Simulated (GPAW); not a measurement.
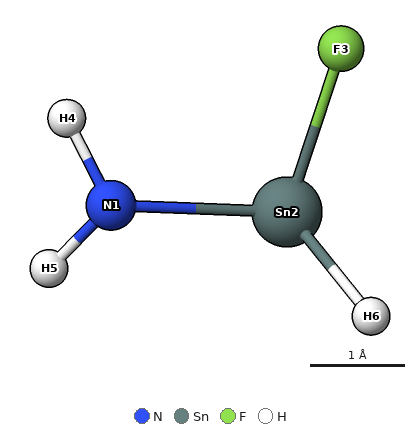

Figure 1. The structure as given in the input (ball-and-stick view, seen on its broad side; atoms are numbered from 1 in the order of the input). Sticks mark near contacts.

**Run report: SnNH3F, property calculation**

- system: SnNH3F, multiplicity 2, SMILES [NH2][SnH][F]
- method: revPBE/real-space grid, UKS, dispersion D3(0), scalar-relativistic datasets, in an applied electric field (GPAW 26.7.0)

The atoms were displaced at random from an optimised geometry. Figures and captions count atoms from 1; the log counts them from 0 in places.

Input (mol.py):
```python
import numpy as np
from ase.calculators.mixing import SumCalculator
from ase.io import read
from ase.units import Debye
from dftd3.ase import DFTD3
from gpaw import GPAW
from gpaw.analyse.hirshfeld import HirshfeldPartitioning
from gpaw.external import ConstantElectricField

atoms = read("mol.xyz")
atoms.center(vacuum=4.5)
atoms.set_initial_magnetic_moments([1.0, 0.0, 0.0, 0.0, 0.0, 0.0])

calc = GPAW(mode="fd",
            symmetry="off",
            convergence={"energy": 1e-06, "eigenstates": 1e-10},
            maxiter=100,
            external=ConstantElectricField(0.3, [0, 1, 0]),
            xc="revPBE",
            occupations={"name": "fermi-dirac", "width": 0.0, "fixmagmom": True},
            h=0.16,
            legacy_gpaw=True,
            txt="-")
atoms.calc = SumCalculator([DFTD3(method="revPBE", damping="d3zero"), calc])

energy = atoms.get_potential_energy()
print(f"Energy = {energy:.5f} eV")
forces = atoms.get_forces()
print("Forces (eV/Ang)")
for symbol, f in zip(atoms.symbols, forces):
    print(f'{symbol:2} {f[0]:9.4f} {f[1]:9.4f} {f[2]:9.4f}')
dipole = calc.get_dipole_moment(atoms) / Debye
print(f"Dipole                  {np.linalg.norm(dipole):.3f} D")
print("Moments:", calc.get_magnetic_moments(atoms).round(3))
hirshfeld = HirshfeldPartitioning(calc)
charges = hirshfeld.get_charges()
volumes = hirshfeld.get_effective_volume_ratios()
for symbol, q, v in zip(atoms.symbols, charges, volumes):
    print(f'{symbol:2} charge {q:7.3f}  volume ratio {v:6.3f}')
calc.write("mol.gpw")
```

File mol.xyz:
```
6

N     -0.556357     0.195890    -0.817848
Sn     0.204571    -0.516188     0.877143
F      2.085772    -0.390591     0.433551
H     -0.043758    -0.049605    -1.697206
H     -1.542437     0.043459    -1.013622
H     -0.019421     0.660299     2.148993
```

Hardware: 1 thread of Intel Xeon @ 2.70GHz, 189 GiB of memory available, shared host.

Run as:
```bash
python3 -u mol.py | tee mol.out
```

Log:
```
___ ___ ___ _ _ _
 |   |   |_  | | | |
 | | | | | . | | | |
 |__ |  _|___|_____|  26.7.0
 |___|_|

units:  Angstrom and eV
cores:  1
OpenMP: False

Versions:
  Python: 3.12.14
  ASE:    3.29.0
  Numpy:  2.5.5
  Scipy:  1.18.1
  Libxc:  7.0.0

Input parameters:
  convergence: {eigenstates: 1e-10,
                energy: 1e-06}
  external: {direction: [np.float64(0.0), np.float64(1.0), np.float64(0.0)],
             name: ConstantElectricField,
             strength: 0.3}
  h: 0.16
  maxiter: 100
  mode: fd
  occupations: {fixmagmom: True,
                name: fermi-dirac,
                width: 0.0}
  symmetry: off
  xc: revPBE

System changes: positions, numbers, cell, pbc, initial_charges, initial_magmoms

Initialize ...

species:
  N:
    name:    Nitrogen
    Z:       7.0
    valence: 5
    core:    2
    charge:  0.0  # [|e|]
    file:    N.revPBE.gz
    compensation charges:
      type: gauss
      rc: 0.18  # [Å]
      lmax: 2
    cutoffs:
      filter: 1.11  # [Å]
      core: 0.96  # [Å]
    projectors
    | kind |    occ | energy [eV] | rcut [Å] |
    |------|--------|-------------|----------|
    |   2s |  2.000 |     -18.619 |    0.603 |
    |   2p |  3.000 |      -7.035 |    0.529 |
    |    s |        |       8.592 |    0.603 |
    |    p |        |      20.177 |    0.529 |
    |    d |        |       0.000 |    0.577 |

    Using partial waves for N as LCAO basis

  Sn:
    name:    Tin
    Z:       50.0
    valence: 14
    core:    36
    charge:  0.0  # [|e|]
    file:    Sn.revPBE.gz
    compensation charges:
      type: gauss
      rc: 0.38  # [Å]
      lmax: 2
    cutoffs:
      filter: 2.23  # [Å]
      core: 2.35  # [Å]
    projectors
    | kind |    occ | energy [eV] | rcut [Å] |
    |------|--------|-------------|----------|
    |   5s |  2.000 |     -10.469 |    1.201 |
    |   5p |  2.000 |      -3.642 |    1.270 |
    |   4d | 10.000 |     -25.826 |    1.185 |
    |    s |        |      16.742 |    1.201 |
    |    p |        |      23.569 |    1.270 |
    |    d |        |       1.385 |    1.185 |

    Using partial waves for Sn as LCAO basis

  F:
    name:    Fluorine
    Z:       9.0
    valence: 7
    core:    2
    charge:  0.0  # [|e|]
    file:    F.revPBE.gz
    compensation charges:
      type: gauss
      rc: 0.20  # [Å]
      lmax: 2
    cutoffs:
      filter: 1.14  # [Å]
      core: 0.74  # [Å]
    projectors
    | kind |    occ | energy [eV] | rcut [Å] |
    |------|--------|-------------|----------|
    |   2s |  2.000 |     -29.933 |    0.635 |
    |   2p |  5.000 |     -11.043 |    0.635 |
    |    s |        |      -2.721 |    0.635 |
    |    p |        |      16.168 |    0.635 |
    |    d |        |       0.000 |    0.635 |

    Using partial waves for F as LCAO basis

  H:
    name:    Hydrogen
    Z:       1.0
    valence: 1
    core:    0
    charge:  0.0  # [|e|]
    file:    H.revPBE.gz
    compensation charges:
      type: gauss
      rc: 0.15  # [Å]
      lmax: 2
    cutoffs:
      filter: 0.85  # [Å]
      core: 0.53  # [Å]
    projectors
    | kind |    occ | energy [eV] | rcut [Å] |
    |------|--------|-------------|----------|
    |   1s |  1.000 |      -6.547 |    0.476 |
    |    s |        |      20.664 |    0.476 |
    |    p |        |       0.000 |    0.476 |

    Using partial waves for H as LCAO basis

Reference energy: -172254.041590  # eV

Spin-polarized calculation.
Initial magnetic moment: 1.000000

Convergence criteria:
 Maximum [total energy] change in last 3 cyles: 1e-06 eV / valence electron
 Maximum integral of absolute [dens]ity change: 0.0001 electrons / valence electron
 Maximum integral of absolute [eigenst]ate change: 1e-10 eV^2 / valence electron
 Maximum number of scf [iter]ations: 100
 (Square brackets indicate name in SCF output, whereas a 'c' in
 the SCF output indicates the quantity has converged.)

Symmetries present (total): 1

  ( 1  0  0)
  ( 0  1  0)
  ( 0  0  1)

1 k-point (Gamma)
1 k-point in the irreducible part of the Brillouin zone
       k-points in crystal coordinates                weights
   0:     0.00000000    0.00000000    0.00000000          1/1

Wave functions: Uniform real-space grid
  Kinetic energy operator: 6*3+1=19 point O(h^6) finite-difference Laplacian
  ScaLapack parameters: grid=1x1, blocksize=None
  Wavefunction extrapolation:
    Improved wavefunction reuse through dual PAW basis

Occupation numbers: Fixed magnetic moment: 1.000
# Zero width

Eigensolver
   Davidson(niter=2)

Densities:
  Coarse grid: 80*64*80 grid
  Fine grid: 160*128*160 grid
  Total Charge: 0.000000

Density mixing:
  Method: fullspin
  Backend: msr1
  Linear mixing parameter: 0.05
  old densities: 10
  Width of damping distribution: 1.1
  Damping of long wavelength oscillations: 1  # (no daming)

Hamiltonian:
  XC and Coulomb potentials evaluated on a 160*128*160 grid
  Using the revPBE Exchange-Correlation functional
  External potential:
    Constant electric field: (0.000, 0.300, 0.000) V/Ang
  Interpolation: tri-quintic (5. degree polynomial)
  Poisson solver: FastPoissonSolver using
    Stencil: 6*3+1=19 point O(h^6) finite-difference Laplacian
    FFT axes: []
    FST axes: [np.int64(1), np.int64(0), np.int64(2)]

XC parameters: revPBE with 2 nearest neighbor stencil

Memory estimate:
  Process memory now: 456.83 MiB
  Calculator: 457.57 MiB
    Density: 180.10 MiB
      Arrays: 106.98 MiB
      Localized functions: 13.12 MiB
      Mixer: 59.99 MiB
    Hamiltonian: 80.49 MiB
      Arrays: 79.49 MiB
      XC: 0.00 MiB
      Poisson: 0.00 MiB
      vbar: 1.00 MiB
    Wavefunctions: 196.98 MiB
      Arrays psit_nG: 119.99 MiB
      Eigensolver: 75.02 MiB
      Projections: 0.02 MiB
      Projectors: 1.95 MiB

Total number of cores used: 1

Number of atoms: 6
Number of atomic orbitals: 20
Number of bands in calculation: 20
Number of valence electrons: 29
Bands to converge: occupied

... initialized

Initializing position-dependent things.

Density initialized from atomic densities
Creating initial wave functions:
  20 bands from LCAO basis set

       .------------------------------.
      /|                              |
     / |                              |
    /  |                              |
   /   |                              |
  /    |                              |
 *     |                              |
 |     |                              |
 |     |           H                  |
 |     |                              |
 |     |                              |
 |     |           Sn   F             |
 |     |          N                   |
 |     |       H   H                  |
 |     |                              |
 |     |                              |
 |     .------------------------------.
 |    /                              /
 |   /                              /
 |  /                              /
 | /                              /
 |/                              /
 *------------------------------*

Atomic positions and initial magnetic moments

Positions:
   0 N      5.486080    5.212078    5.379358    ( 0.0000,  0.0000,  1.0000)
   1 Sn     6.247008    4.500000    7.074349    ( 0.0000,  0.0000,  0.0000)
   2 F      8.128209    4.625597    6.630757    ( 0.0000,  0.0000,  0.0000)
   3 H      5.998679    4.966583    4.500000    ( 0.0000,  0.0000,  0.0000)
   4 H      4.500000    5.059647    5.183584    ( 0.0000,  0.0000,  0.0000)
   5 H      6.023016    5.676487    8.346199    ( 0.0000,  0.0000,  0.0000)

Unit cell:
           periodic     x           y           z      points  spacing
  1. axis:    no    12.628209    0.000000    0.000000    80     0.1579
  2. axis:    no     0.000000   10.176487    0.000000    64     0.1590
  3. axis:    no     0.000000    0.000000   12.846199    80     0.1606

  Lengths:  12.628209  10.176487  12.846199
  Angles:   90.000000  90.000000  90.000000

Effective grid spacing dv^(1/3) = 0.1591

iter:   1 00:00:14   -28.640843                   +1.0018
iter:   2 00:00:21   -27.852017   +0.01  -0.84    +1.0017
iter:   3 00:00:28   -25.707016   +0.43  -0.88    +1.0009
iter:   4 00:00:35   -25.697262   -0.18  -1.34    +1.0006
iter:   5 00:00:42   -25.686540   -0.80  -1.40    +1.0002
iter:   6 00:00:50   -25.694481   -0.85  -1.82    +1.0000
iter:   7 00:00:58   -25.696425   -1.53  -2.26    +1.0000
iter:   8 00:01:06   -25.695949   -2.00  -2.64    +1.0000
iter:   9 00:01:13   -25.696376   -2.30  -2.88    +1.0000
iter:  10 00:01:21   -25.696374   -3.06  -3.19    +1.0000
iter:  11 00:01:29   -25.696437   -3.09  -3.39    +1.0000
iter:  12 00:01:36   -25.696443   -3.56  -3.41    +1.0000
iter:  13 00:01:44   -25.696450c  -3.96  -3.93    +1.0000
iter:  14 00:01:52   -25.696450c  -4.45  -4.12c   +1.0000
iter:  15 00:01:59   -25.696452c  -4.71  -4.30c   +1.0000
iter:  16 00:02:06   -25.696452c  -5.04  -4.55c   +1.0000
iter:  17 00:02:14   -25.696453c  -5.24  -4.59c   +1.0000
iter:  18 00:02:21   -25.696453c  -5.62  -5.21c   +1.0000
iter:  19 00:02:29   -25.696453c  -6.02  -5.34c   +1.0000
iter:  20 00:02:37   -25.696453c  -6.24  -5.18c   +1.0000
iter:  21 00:02:45   -25.696453c  -6.64  -5.64c   +1.0000
iter:  22 00:02:52   -25.696453c  -6.93  -5.59c   +1.0000
iter:  23 00:03:00   -25.696453c  -7.21  -5.60c   +1.0000
iter:  24 00:03:09   -25.696453c  -7.54  -6.04c   +1.0000
iter:  25 00:03:17   -25.696453c  -7.81  -6.02c   +1.0000
iter:  26 00:03:24   -25.696453c  -8.04  -6.27c   +1.0000
iter:  27 00:03:32   -25.696453c  -8.49  -6.23c   +1.0000
iter:  28 00:03:40   -25.696453c  -8.76  -6.80c   +1.0000
iter:  29 00:03:47   -25.696453c  -9.14  -7.26c   +1.0000
iter:  30 00:03:55   -25.696453c  -9.41  -7.18c   +1.0000
iter:  31 00:04:03   -25.696453c  -9.65  -7.29c   +1.0000
iter:  32 00:04:10   -25.696453c -10.07c -7.21c   +1.0000

Converged after 32 iterations.

Dipole moment: (-0.643414, -0.000616, -0.115525) |e|*Ang

Total magnetic moment: (0.000000, 0.000000, 1.000000)
Local magnetic moments:
   0 N  ( 0.000000,  0.000000,  0.095047)
   1 Sn ( 0.000000,  0.000000,  0.183238)
   2 F  ( 0.000000,  0.000000,  0.035829)
   3 H  ( 0.000000,  0.000000, -0.001896)
   4 H  ( 0.000000,  0.000000, -0.001424)
   5 H  ( 0.000000,  0.000000,  0.060631)

Energy contributions relative to reference atoms: (reference = -172254.041590)

Kinetic:        +35.487889
Potential:      -36.899304
External:        +0.000185
XC:             -24.525175
Entropy (-ST):   +0.000000
Local:           +0.239953
SIC:             +0.000000
--------------------------
Free energy:    -25.696453
Extrapolated:   -25.696453

Spin contamination: 0.042116 electrons
                   Up                     Down
 Band  Eigenvalues  Occupancy  Eigenvalues  Occupancy
    0    -28.28855    1.00000    -28.21938    1.00000
    1    -26.22927    1.00000    -26.15007    1.00000
    2    -26.07614    1.00000    -25.99432    1.00000
    3    -26.01565    1.00000    -25.95933    1.00000
    4    -25.99910    1.00000    -25.94673    1.00000
    5    -25.56048    1.00000    -25.49131    1.00000
    6    -21.17457    1.00000    -20.90305    1.00000
    7    -12.73813    1.00000    -12.49187    1.00000
    8    -12.05515    1.00000    -11.96831    1.00000
    9     -9.68049    1.00000     -9.53724    1.00000
   10     -9.19217    1.00000     -8.95333    1.00000
   11     -8.74814    1.00000     -8.62385    1.00000
   12     -8.28593    1.00000     -8.09028    1.00000
   13     -7.35999    1.00000     -6.84256    1.00000
   14     -5.30352    1.00000     -4.26451    0.00000
   15     -1.52599    0.00000     -1.25054    0.00000
   16     -1.12386    0.00000     -0.95060    0.00000
   17     -0.43445    0.00000     -0.15719    0.00000
   18      0.12750    0.00000      0.42902    0.00000
   19      0.41808    0.00000      0.57760    0.00000

Fermi levels: -2.89525, -4.78402

Energy = -25.74196 eV

Forces in eV/Ang:
  0 N     0.07705    0.22895   -2.02617
  1 Sn   -0.16512   -0.64518    1.14416
  2 F     0.73790   -0.06056   -0.15439
  3 H    -0.33014    0.23711    0.84481
  4 H    -0.25718    0.06084    0.07149
  5 H    -0.04901    0.15894    0.13808

Forces (eV/Ang)
N     0.0979    0.2276   -2.0058
Sn   -0.1573   -0.6525    1.1686
F     0.7037   -0.0499   -0.1640
H    -0.3192    0.2382    0.8373
H    -0.2691    0.0642    0.0664
H    -0.0426    0.1525    0.1155
Dipole                  3.140 D
Moments: [ 0.095  0.183  0.036 -0.002 -0.001  0.061]
N  charge  -0.261  volume ratio  0.875
Sn charge   0.412  volume ratio  0.866
F  charge  -0.288  volume ratio  1.043
H  charge   0.108  volume ratio  0.667
H  charge   0.100  volume ratio  0.657
H  charge  -0.067  volume ratio  0.766
Writing to mol.gpw (mode='')
```

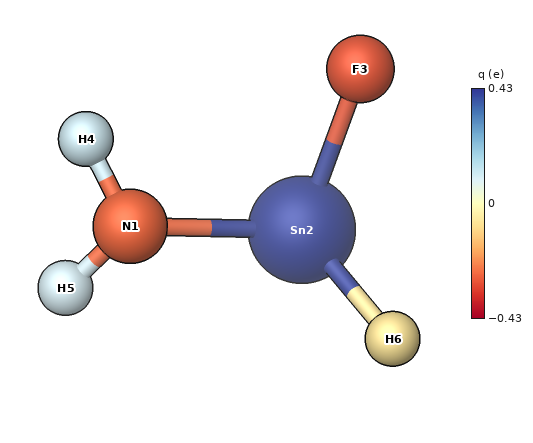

Figure 2. Hirshfeld charges, as the colour of each atom (ball-and-stick view, seen on its broad side; atoms are numbered from 1 in the order of the input). By element: N −0.26, Sn +0.41, F −0.29 and H −0.07 to +0.11 e.

Key numbers:

- outcome: converged
- energy relative to the program's reference atoms: −25.7420 eV
- dispersion energy: −0.001672 hartree
- largest force: 2.021 eV/Å
- dipole moment: 3.14 D
- wall time: 4.5 min
- peak memory: 1.4 GiB

Remarks:

Settings chosen away from the usual ones: conv set to {"energy": 1e-06, "eigenstates": 1e-10}; field set to [0.3, [0, 1, 0]].
